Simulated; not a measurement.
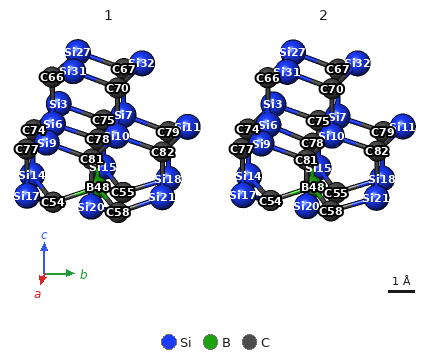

Two geometries of a defect cell of composition Si47BC48 (cell charge −1), drawn at one scale. One is the start of a relaxation, the other its converged end. Style: ball-and-stick. Shown: the atoms within 4.2 Å of the atom that moves most (axes of the cell of the calculation (origin shifted)), from a free direction.

Level of theory: DFT, PBEsol, PAW, plane waves. (plane-wave cutoff 420 eV; k-point mesh 1 × 1 × 1; mesh shifted by (0.25, 0.25, 0.25); no spin polarisation; atoms relaxed in a fixed cell; force threshold 0.03 eV/Å; at most 80 steps)

### Which one is relaxed?

Structure 2 is the relaxed one. The atom that moves furthest is C78 (0.17 Å along −c). Largest moves by element: C 0.17 Å, Si 0.08 Å, B 0.02 Å. The cell doesn't change. Some distances before and after: B48–C78 1.954 → 1.769 Å, B48–C58 1.882 → 1.758 Å, B48–C54 1.858 → 1.753 Å, Si32–C67 1.794 → 1.886 Å. Among the angles between lasting bonds that change: C67–Si7–C78 107.0° → 113.0°, Si7–C78–Si10 112.4° → 106.7°, Si6–C78–B48 107.7° → 112.3°. Over 3 geometry steps the energy falls by 2.064 eV per cell of the calculation. The largest force component goes from 1.9 to 0.012 eV/Å.

Limits of the set-up: the cell is charged, on a uniform background, and energies carry no finite-size correction.

Run time: the PBEsol relaxation behind this (96 atoms in its input) needed 4.6 s of wall time on one NVIDIA GB300 GPU, with 8 threads of Arm Neoverse V2. The command was `dft run in.yaml --threads 8 --pin off --max-ram 118750MiB --runs-dir r --events-out ev --progress --plain --backend cuda --devices 0,`. The host was shared, so the time is rough. The program was a development build.
